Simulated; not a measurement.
# Run report: Al32In, geometry relaxation (part 1 of 2)

Al32In (defect cell, 33 atoms in the cell), computed with DFT PBE, scalar-relativistic, plane waves, PAW, PAW set soft_1, no spin polarisation.

It belongs to a series of runs on one base structure; here: end point B relaxed.

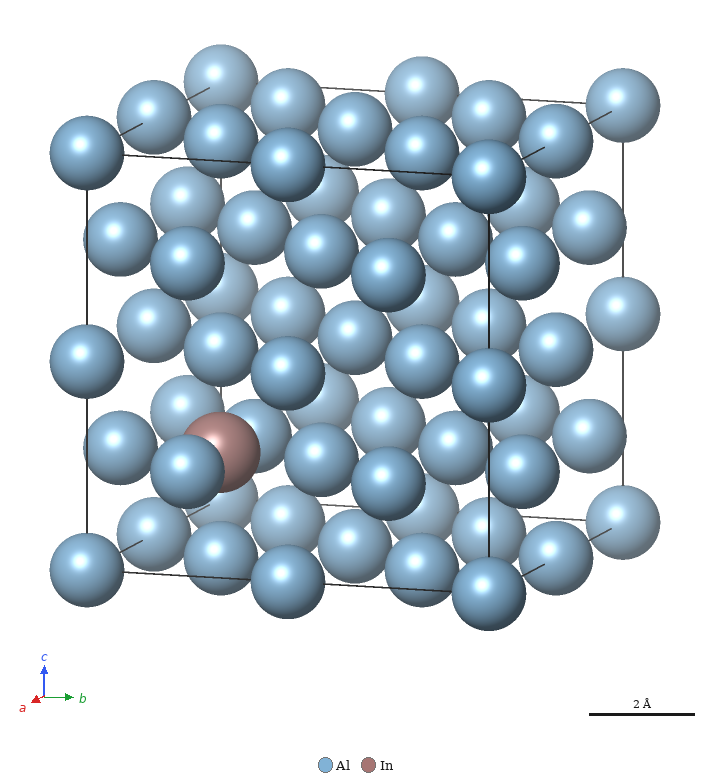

The input geometry (spheres-only view of the cell of the calculation, seen slightly off an axis). An atom can appear more than once, as a periodic image.

## The input
```yaml
crystal:
  lattice:
    - [8.1, 0.0, 0.0]
    - [0.0, 8.1, 0.0]
    - [0.0, 0.0, 8.1]
  atoms:
    - { symbol: Al, position: [0.5, 0.0, 0.0] }
    - { symbol: Al, position: [0.75, 0.25, 0.0] }
    - { symbol: Al, position: [0.75, 0.0, 0.25] }
    - { symbol: Al, position: [0.0, 0.0, 0.0] }
    - { symbol: Al, position: [0.25, 0.25, 0.0] }
    - { symbol: Al, position: [0.5, 0.5, 0.0] }
    - { symbol: Al, position: [0.75, 0.75, 0.0] }
    - { symbol: Al, position: [0.25, 0.0, 0.25] }
    - { symbol: Al, position: [0.5, 0.25, 0.25] }
    - { symbol: Al, position: [0.75, 0.5, 0.25] }
    - { symbol: Al, position: [0.5, 0.0, 0.5] }
    - { symbol: Al, position: [0.75, 0.25, 0.5] }
    - { symbol: Al, position: [0.75, 0.0, 0.75] }
    - { symbol: Al, position: [0.0, 0.5, 0.0] }
    - { symbol: Al, position: [0.25, 0.75, 0.0] }
    - { symbol: Al, position: [0.0, 0.25, 0.25] }
    - { symbol: Al, position: [0.25, 0.5, 0.25] }
    - { symbol: Al, position: [0.5, 0.75, 0.25] }
    - { symbol: Al, position: [0.0, 0.0, 0.5] }
    - { symbol: Al, position: [0.25, 0.25, 0.5] }
    - { symbol: Al, position: [0.5, 0.5, 0.5] }
    - { symbol: Al, position: [0.75, 0.75, 0.5] }
    - { symbol: Al, position: [0.25, 0.0, 0.75] }
    - { symbol: Al, position: [0.5, 0.25, 0.75] }
    - { symbol: Al, position: [0.75, 0.5, 0.75] }
    - { symbol: Al, position: [0.0, 0.75, 0.25] }
    - { symbol: Al, position: [0.0, 0.5, 0.5] }
    - { symbol: Al, position: [0.25, 0.75, 0.5] }
    - { symbol: Al, position: [0.0, 0.25, 0.75] }
    - { symbol: Al, position: [0.25, 0.5, 0.75] }
    - { symbol: Al, position: [0.5, 0.75, 0.75] }
    - { symbol: Al, position: [0.0, 0.75, 0.75] }
    - { symbol: In, position: [0.75038663, 0.24731876, 0.25362488] }
basis:
  ecutwfc: 420.0
kpoints:
  mp_grid: { grid: [2, 2, 2] }
hamiltonian:
  xc: pbe
  pseudopotentials: { kind: paw, paw: { folder: soft_1 } }
scf:
  occupations: { method: gaussian, width: 0.05 }
  lower_state_search: "off"
relax:
  f_tol: 0.03
  max_steps: 60
  adjacent_minimum: "off"
```

Run on 2 threads of Arm Neoverse V1, 24 GiB of memory available, shared host.

Launch command:
```bash
dft run input.yaml --threads 2 --pin off --max-ram 5120MiB --backend cpu --events-out ev --progress --plain --runs-dir out
```

## Log
```
Engine: dft, aarch64-unknown-linux-gnu
Pseudopotentials: kind: paw
Pseudopotential: Al, paw, valence charge 3, recommended cutoff 420 eV (normal), [file]
Pseudopotential: In, paw, valence charge 13, recommended cutoff 420 eV (normal), [file]
Functional definition: PBE
  parameter kappa = 0.804
  parameter beta = 0.06672455060314922
  exchange = pbe_x(kappa = kappa, mu = beta*pi^2/3)
  correlation = pbe_c(beta = beta)
Crystal: 33 atoms, lattice volume = 531.441 Å³
Basis set: ecut = 420 eV, 10395 PW (Γ), exchange–correlation on 120×120×120 points (8 copies of the dense FFT grid, shifted against one another)
Bands: 88, of which v1, the nominal top of the filled ones, is band 55 counted from 1 (54 counted from 0)
Symmetry: 1 space group operations
Space group: P1 (ITA 1), of the structure as read, at distance tolerance 8.1e-5 Å
k-points: 8
Non-local potential: Al, projectors of the file, l = 0: 2, l = 1: 2, l = 2: 1
Non-local potential: In, projectors of the file, l = 0: 2, l = 1: 2, l = 2: 2, l = 3: 1
PAW form: soft (Blöchl's): semilocal exchange-correlation on the pseudo side does not see the compensation charge
PAW one-centre angular grid: Al, 110 points (default); XC on 64 Gauss nodes
PAW one-centre angular grid: In, 590 points (default); XC on 64 Gauss nodes
Initial density: superposition of atomic densities (chi_scale 0.1, normalization cell, long waves kept (reshape's long-wave potential 0.05 eV rms))
Initial wavefunctions: pseudopotential atomic-orbital guess
Functional: x = pbe(κ = 0.804, μ = 0.2195149727645171), c = pbe(β = 0.06672455060314922)
SCF iter   1: F=—  HF=-22782.045458 eV  |F-HF|=—  |Δ(HF+E_count)|=         —  Δρ=2.80e-2  dr2=3.95e0  ethr=3.10e-3  ⟨swp⟩=5.6  Hψ=3099  notcnv=0  defer=45
preconditioner: auto → Kerker (q_TF=auto, 2.095 Å⁻¹)  [metal: Δε(μ)=0.047 eV  Ē_g=7.021 eV  σ=0.050 eV  W_gap=0.49  n_scr=80 (ndim 8)  ℏωp=16.0 eV  f_vac=0.000  D(μ)=37.49/eV (n_scr^D=436)]
SCF iter   2: F=—  HF=-22781.159418 eV  |F-HF|=—  |Δ(HF+E_count)|=   8.86e-1  Δρ=1.64e-2  dr2=1.40e0  ethr=3.10e-3  ⟨swp⟩=2.0  Hψ=1309  notcnv=0  defer=137
SCF iter   3: F=—  HF=-22780.558063 eV  |F-HF|=—  |Δ(HF+E_count)|=   6.01e-1  Δρ=4.19e-3  dr2=9.26e-2  ethr=1.28e-3  ⟨swp⟩=2.0  Hψ=536  notcnv=0  defer=195
SCF iter   4: F=—  HF=-22780.511138 eV  |F-HF|=—  |Δ(HF+E_count)|=   4.69e-2  Δρ=5.28e-4  dr2=1.38e-3  ethr=8.49e-5  ⟨swp⟩=2.0  Hψ=942  notcnv=0  defer=201
SCF iter   5: F=—  HF=-22780.510213 eV  |F-HF|=—  |Δ(HF+E_count)|=   9.25e-4  Δρ=8.23e-5  dr2=7.50e-5  ethr=1.26e-6  ⟨swp⟩=2.0  Hψ=1105  notcnv=0  defer=202
SCF iter   6: F=-22780.510197 eV  HF=-22780.510200 eV  |F-HF|=3.26e-6  |Δ(HF+E_count)|=   1.26e-5  Δρ=1.87e-5  dr2=3.90e-6  ethr=2.06e-8  ⟨swp⟩=4.0  Hψ=1776  notcnv=0
SCF 1 converged in 6 iterations: F = -22780.510197 eV  dr2 = 3.90e-6
  greatest PAW one-centre occupation: 0.981 electrons in one spin orbital (limit 2), on the In atom at site 32 (counted from 0), in its partial waves of l = 2
relax step   1: F+E_penalty+E_count = -22780.51019671 eV  Δ(F+E_penalty+E_count) = +0.000e0 eV  max|allowed force component| = 1.266e1 eV/Å  Δτ_max = 0.0000 Å  (6 SCF iters, dr2 threshold 2.25e-5 eV, accepted)
Initial density: handed on by an earlier stage of this run
Initial wavefunctions: those handed on with the density
iter 1 solved again at ethr=8.85e-4 eV; its pass at ethr=3.10e-3 eV (dr2=9.65e-1 eV) is discarded
SCF iter   1: F=—  HF=-22789.976639 eV  |F-HF|=—  |Δ(HF+E_count)|=         —  Δρ=7.12e-3  dr2=9.73e-1  ethr=8.85e-4  ⟨swp⟩=1.0  Hψ=2728  notcnv=0  defer=149
preconditioner: auto → Kerker (q_TF=auto, 2.095 Å⁻¹)  [metal: Δε(μ)=0.050 eV  Ē_g=8.092 eV  σ=0.050 eV  W_gap=0.45  n_scr=80 (ndim 8)  ℏωp=16.8 eV  f_vac=0.000  D(μ)=12.70/eV (n_scr^D=80)]
SCF iter   2: F=—  HF=-22789.834435 eV  |F-HF|=—  |Δ(HF+E_count)|=   1.42e-1  Δρ=4.28e-3  dr2=3.37e-1  ethr=8.85e-4  ⟨swp⟩=1.9  Hψ=513  notcnv=0  defer=149
SCF iter   3: F=—  HF=-22789.763560 eV  |F-HF|=—  |Δ(HF+E_count)|=   7.09e-2  Δρ=4.79e-4  dr2=1.28e-3  ethr=3.09e-4  ⟨swp⟩=2.0  Hψ=863  notcnv=0  defer=168
SCF iter   4: F=—  HF=-22789.762931 eV  |F-HF|=—  |Δ(HF+E_count)|=   6.29e-4  Δρ=1.90e-4  dr2=1.51e-4  ethr=1.17e-6  ⟨swp⟩=2.0  Hψ=1175  notcnv=0  defer=200
SCF iter   5: F=-22789.762869 eV  HF=-22789.762876 eV  |F-HF|=6.13e-6  |Δ(HF+E_count)|=   5.50e-5  Δρ=4.23e-5  dr2=1.12e-5  ethr=9.17e-8  ⟨swp⟩=3.0  Hψ=2007  notcnv=0
SCF 2 converged in 5 iterations: F = -22789.762869 eV  dr2 = 1.12e-5
  greatest PAW one-centre occupation: 0.978 electrons in one spin orbital (limit 2), on the In atom at site 32 (counted from 0), in its partial waves of l = 2
relax step   2: F+E_penalty+E_count = -22789.76286948 eV  Δ(F+E_penalty+E_count) = -9.253e0 eV  max|allowed force component| = 5.658e0 eV/Å  Δτ_max = 0.1950 Å  (5 SCF iters, dr2 threshold 1.00e-4 eV, accepted)
iter 1 solved again at ethr=1.32e-3 eV; its pass at ethr=3.10e-3 eV (dr2=1.44e0 eV) is discarded
SCF iter   1: F=—  HF=-22794.036158 eV  |F-HF|=—  |Δ(HF+E_count)|=         —  Δρ=6.68e-3  dr2=1.43e0  ethr=1.32e-3  ⟨swp⟩=1.0  Hψ=3112  notcnv=0  defer=143
preconditioner: auto → Resta (q_TF=auto, 2.095 Å⁻¹)  ε∞=5.4  [insulator: Δε(μ)=0.133 eV  Ē_g=7.972 eV  σ=0.050 eV  W_gap=0.57  n_scr=80 (ndim 8)  ℏωp=16.8 eV  f_vac=0.000  D(μ)=7.98/eV (n_scr^D=32)  ε∞_Penn≈5.4]
SCF iter   2: F=—  HF=-22793.834429 eV  |F-HF|=—  |Δ(HF+E_count)|=   2.02e-1  Δρ=2.96e-3  dr2=6.16e-2  ethr=1.32e-3  ⟨swp⟩=2.0  Hψ=758  notcnv=0  defer=143
SCF iter   3: F=—  HF=-22793.825040 eV  |F-HF|=—  |Δ(HF+E_count)|=   9.39e-3  Δρ=1.54e-3  dr2=1.16e-2  ethr=5.65e-5  ⟨swp⟩=1.1  Hψ=763  notcnv=0  defer=197
SCF iter   4: F=—  HF=-22793.823673 eV  |F-HF|=—  |Δ(HF+E_count)|=   1.37e-3  Δρ=3.07e-4  dr2=4.63e-4  ethr=1.06e-5  ⟨swp⟩=2.0  Hψ=862  notcnv=0  defer=197
SCF iter   5: F=-22793.823598 eV  HF=-22793.823605 eV  |F-HF|=7.77e-6  |Δ(HF+E_count)|=   6.75e-5  Δρ=3.43e-5  dr2=9.11e-6  ethr=9.17e-8  ⟨swp⟩=2.6  Hψ=2073  notcnv=0
SCF 3 converged in 5 iterations: F = -22793.823598 eV  dr2 = 9.11e-6
  greatest PAW one-centre occupation: 0.977 electrons in one spin orbital (limit 2), on the In atom at site 32 (counted from 0), in its partial waves of l = 2
relax step   3: F+E_penalty+E_count = -22793.82359756 eV  Δ(F+E_penalty+E_count) = -4.061e0 eV  max|allowed force component| = 2.100e0 eV/Å  Δτ_max = 0.1953 Å  (5 SCF iters, dr2 threshold 1.00e-4 eV, accepted)
iter 1 solved again at ethr=9.93e-4 eV; its pass at ethr=3.10e-3 eV (dr2=1.08e0 eV) is discarded
SCF iter   1: F=—  HF=-22794.732574 eV  |F-HF|=—  |Δ(HF+E_count)|=         —  Δρ=7.37e-3  dr2=1.10e0  ethr=9.93e-4  ⟨swp⟩=1.0  Hψ=3089  notcnv=0  defer=115
preconditioner: auto → Resta (q_TF=auto, 2.095 Å⁻¹)  ε∞=5.5  [insulator: Δε(μ)=0.244 eV  Ē_g=7.895 eV  σ=0.050 eV  W_gap=0.80  n_scr=80 (ndim 8)  ℏωp=16.8 eV  f_vac=0.000  D(μ)=10.50/eV (n_scr^D=56)  ε∞_Penn≈5.5]
SCF iter   2: F=—  HF=-22794.510957 eV  |F-HF|=—  |Δ(HF+E_count)|=   2.22e-1  Δρ=3.24e-3  dr2=1.22e-1  ethr=9.93e-4  ⟨swp⟩=2.0  Hψ=778  notcnv=0  defer=115
SCF iter   3: F=—  HF=-22794.485056 eV  |F-HF|=—  |Δ(HF+E_count)|=   2.59e-2  Δρ=1.08e-3  dr2=1.08e-2  ethr=1.12e-4  ⟨swp⟩=2.0  Hψ=893  notcnv=0  defer=135
SCF iter   4: F=—  HF=-22794.483411 eV  |F-HF|=—  |Δ(HF+E_count)|=   1.65e-3  Δρ=4.08e-4  dr2=8.03e-4  ethr=9.88e-6  ⟨swp⟩=1.5  Hψ=722  notcnv=0  defer=199
SCF iter   5: F=-22794.483306 eV  HF=-22794.483324 eV  |F-HF|=1.85e-5  |Δ(HF+E_count)|=   8.65e-5  Δρ=4.32e-5  dr2=1.85e-5  ethr=9.17e-8  ⟨swp⟩=2.9  Hψ=2067  notcnv=0
SCF 4 converged in 5 iterations: F = -22794.483306 eV  dr2 = 1.85e-5
relax step   4: F+E_penalty+E_count = -22794.48330557 eV  Δ(F+E_penalty+E_count) = -6.597e-1 eV  max|allowed force component| = 1.043e0 eV/Å  Δτ_max = 0.2000 Å  (5 SCF iters, dr2 threshold 1.00e-4 eV, accepted)
SCF iter   1: F=—  HF=-22795.141828 eV  |F-HF|=—  |Δ(HF+E_count)|=         —  Δρ=4.42e-3  dr2=6.17e-1  ethr=2.77e-3  ⟨swp⟩=3.8  Hψ=1688  notcnv=0  defer=170
preconditioner: auto → Resta (q_TF=auto, 2.095 Å⁻¹)  ε∞=5.5  [insulator: Δε(μ)=0.181 eV  Ē_g=7.903 eV  σ=0.050 eV  W_gap=0.66  n_scr=80 (ndim 8)  ℏωp=16.8 eV  f_vac=0.000  D(μ)=7.72/eV (n_scr^D=32)  ε∞_Penn≈5.5]
SCF iter   2: F=—  HF=-22795.022242 eV  |F-HF|=—  |Δ(HF+E_count)|=   1.20e-1  Δρ=1.64e-3  dr2=4.91e-2  ethr=5.66e-4  ⟨swp⟩=2.0  Hψ=875  notcnv=0  defer=191
SCF iter   3: F=—  HF=-22795.010489 eV  |F-HF|=—  |Δ(HF+E_count)|=   1.18e-2  Δρ=5.21e-4  dr2=2.63e-3  ethr=4.50e-5  ⟨swp⟩=2.2  Hψ=805  notcnv=0  defer=193
SCF iter   4: F=—  HF=-22795.009901 eV  |F-HF|=—  |Δ(HF+E_count)|=   5.87e-4  Δρ=1.74e-4  dr2=1.46e-4  ethr=2.41e-6  ⟨swp⟩=2.0  Hψ=835  notcnv=0  defer=193
SCF iter   5: F=-22795.009874 eV  HF=-22795.009881 eV  |F-HF|=7.11e-6  |Δ(HF+E_count)|=   2.01e-5  Δρ=3.41e-5  dr2=7.03e-6  ethr=9.17e-8  ⟨swp⟩=2.1  Hψ=1709  notcnv=0
SCF 5 converged in 5 iterations: F = -22795.009874 eV  dr2 = 7.03e-6
relax step   5: F+E_penalty+E_count = -22795.00987405 eV  Δ(F+E_penalty+E_count) = -5.266e-1 eV  max|allowed force component| = 3.674e-2 eV/Å  Δτ_max = 0.0832 Å  (5 SCF iters, dr2 threshold 1.00e-4 eV, accepted)
iter 1 solved again at ethr=6.53e-9 eV; its pass at ethr=3.10e-3 eV (dr2=7.12e-6 eV) is discarded
SCF iter   1: F=—  HF=-22795.010333 eV  |F-HF|=—  |Δ(HF+E_count)|=         —  Δρ=3.41e-5  dr2=7.11e-6  ethr=6.53e-9  ⟨swp⟩=1.0  Hψ=1734  notcnv=0  defer=193
preconditioner: auto → Resta (q_TF=auto, 2.095 Å⁻¹)  ε∞=5.5  [insulator: Δε(μ)=0.204 eV  Ē_g=7.904 eV  σ=0.050 eV  W_gap=0.66  n_scr=80 (ndim 8)  ℏωp=16.8 eV  f_vac=0.000  D(μ)=7.71/eV (n_scr^D=32)  ε∞_Penn≈5.5]
SCF iter   2: F=—  HF=-22795.009879 eV  |F-HF|=—  |Δ(HF+E_count)|=   4.55e-4  Δρ=1.11e-5  dr2=6.59e-7  ethr=6.53e-9  ⟨swp⟩=2.0  Hψ=945  notcnv=0  defer=193
SCF iter   3: F=—  HF=-22795.009878 eV  |F-HF|=—  |Δ(HF+E_count)|=   1.19e-7  Δρ=5.03e-6  dr2=1.30e-7  ethr=9.17e-11  ⟨swp⟩=4.0  Hψ=1891  notcnv=0
SCF iter   4: F=-22795.009878 eV  HF=-22795.009878 eV  |F-HF|=2.79e-8  |Δ(HF+E_count)|=   1.67e-8  Δρ=1.37e-6  dr2=3.41e-8  ethr=9.17e-11  ⟨swp⟩=3.2  Hψ=1577  notcnv=0
SCF 6 converged in 4 iterations: F = -22795.009878 eV  dr2 = 3.41e-8
relax step   6: F+E_penalty+E_count = -22795.00987839 eV  Δ(F+E_penalty+E_count) = -4.343e-6 eV  max|allowed force component| = 3.682e-2 eV/Å  Δτ_max = 0.0000 Å  (4 SCF iters, accepted)
SCF iter   1: F=—  HF=-22795.012333 eV  |F-HF|=—  |Δ(HF+E_count)|=         —  Δρ=3.42e-4  dr2=4.10e-3  ethr=8.87e-5  ⟨swp⟩=2.9  Hψ=1282  notcnv=0  defer=193
preconditioner: auto → Resta (q_TF=auto, 2.095 Å⁻¹)  ε∞=5.5  [insulator: Δε(μ)=0.225 eV  Ē_g=7.903 eV  σ=0.050 eV  W_gap=0.67  n_scr=80 (ndim 8)  ℏωp=16.8 eV  f_vac=0.000  D(μ)=7.71/eV (n_scr^D=32)  ε∞_Penn≈5.5]
SCF iter   2: F=—  HF=-22795.011663 eV  |F-HF|=—  |Δ(HF+E_count)|=   6.70e-4  Δρ=1.41e-4  dr2=2.33e-4  ethr=3.76e-6  ⟨swp⟩=1.0  Hψ=816  notcnv=0  defer=193
SCF iter   3: F=—  HF=-22795.011611 eV  |F-HF|=—  |Δ(HF+E_count)|=   5.21e-5  Δρ=6.35e-5  dr2=3.31e-5  ethr=2.14e-7  ⟨swp⟩=2.0  Hψ=735  notcnv=0  defer=193
SCF iter   4: F=—  HF=-22795.011122 eV  |F-HF|=—  |Δ(HF+E_count)|=   4.89e-4  Δρ=1.32e-5  dr2=9.35e-7  ethr=3.04e-8  ⟨swp⟩=2.0  Hψ=853  notcnv=0  defer=193
SCF iter   5: F=-22795.011122 eV  HF=-22795.011122 eV  |F-HF|=7.23e-8  |Δ(HF+E_count)|=   1.06e-7  Δρ=2.76e-6  dr2=9.46e-8  ethr=9.17e-11  ⟨swp⟩=4.0  Hψ=1984  notcnv=0
SCF 7 converged in 5 iterations: F = -22795.011122 eV  dr2 = 9.46e-8
relax step   7: F+E_penalty+E_count = -22795.01112165 eV  Δ(F+E_penalty+E_count) = -1.243e-3 eV  max|allowed force component| = 1.942e-2 eV/Å  Δτ_max = 0.0116 Å  (5 SCF iters, accepted)
```

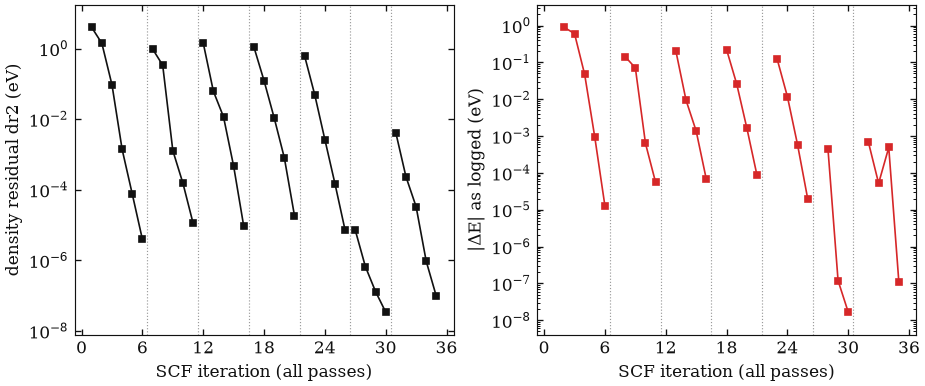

Convergence of the self-consistent field: density residual dr2 and size of the energy change against the SCF iteration. The dotted lines part the SCF passes of the relaxation: geometry steps, rejected trials and re-solves on a re-selected basis. The 7 passes take 4 to 6 iterations each, 35 in all.

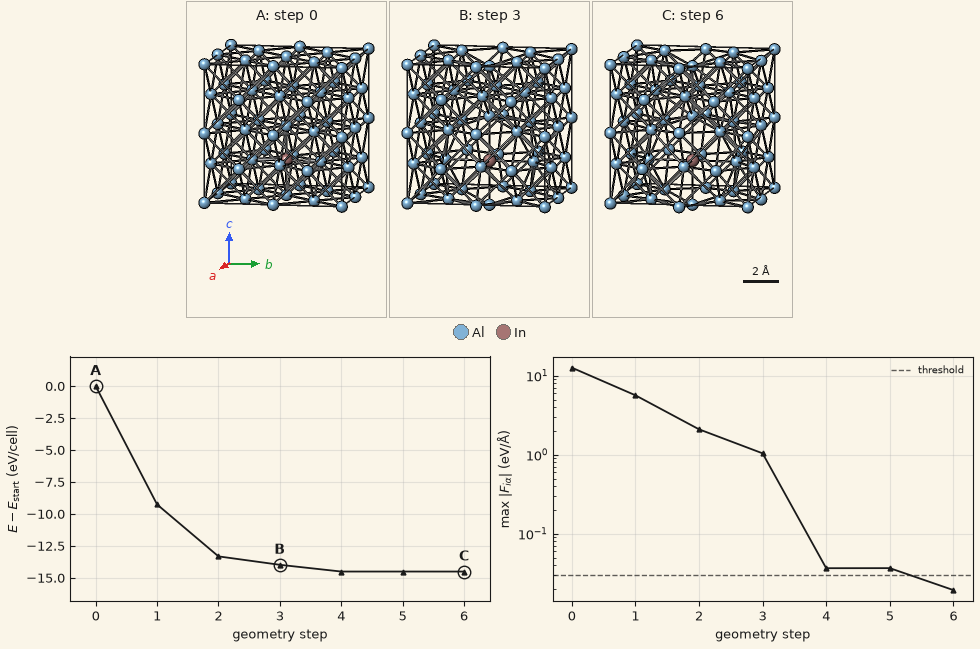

Frames of the relaxation (ball-and-stick view of the cell of the calculation (origin shifted), seen slightly off an axis) above the curves, on which the letters mark them (the first geometry is step 0 here and step 1 in the log).

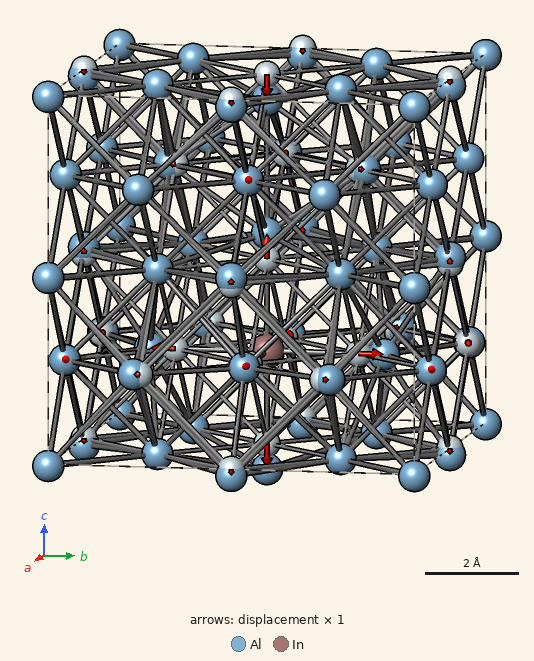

Start (faint) and end (solid) with the displacements as red arrows, at true length (ball-and-stick view of the cell of the calculation (origin shifted), seen slightly off an axis). The energy falls by 14.501 eV per cell of the calculation in 6 geometry steps. The largest force component goes from 13 to 0.019 eV/Å. The largest moves, 0.57 Å, are those of Al2, Al3, Al9, Al10, Al12 and Al16. Largest moves by element: Al 0.57 Å, In 0.04 Å. The cell doesn't change. Among the contacts that change: Al2–Al12 4.050 → 2.919 Å, Al10–Al12 2.864 → 3.664 Å, Al12–In33 1.996 → 2.591 Å, Al16–In33 2.022 → 2.591 Å. (Atoms are counted from 1 in the order of the input.)

```
SCF converged after 5 iterations
Free energy (F): -22795.011122 eV
Harris-Foulkes:  -22795.011122 eV  (|F-HF|=7.23e-8)
Internal energy: -22795.001480 eV  (E = F + TS)
E sigma→0 (E₀):  -22795.006301 eV
Entropy (-TS):   -0.009642 eV (-0.292 meV/atom)
Fermi energy:    8.168883 eV
--- Per-component energies (eV) ---
  E_band       = 325.872466
  E_kinetic    = 963.817513
  E_local      = -1345.281490  (includes V_loc(G=0)·N_el)
  E_nonlocal   = 653.484749
  E_hartree    = 741.297822
  E_xc         = -1360.677124
  E_vxc        = -1037.955135  (∫ρ·V_xc dr)
  E_paw        = -19232.618164  (= ΣΔE_a)
  E_vpaw       = -390.795264  (= ΣTr[D̂ρ^β])
  E_aug_tail   = 0.000098  (compensation charges beyond the density's cutoff)
  E_ewald      = -3215.024884
  E_smearing   = -0.009642  (= −TS)
  E_closure    = -0.000000  (closes the sum)
  Σ components = -22795.011122   (vs F -22795.011122, Δ=0.00e0)
```

Time and hardware: the PBE relaxation behind this (33 atoms in its input) took 57 s (wall time) on 2 threads of Arm Neoverse V1. The machine was shared with other jobs. The program was a development build.
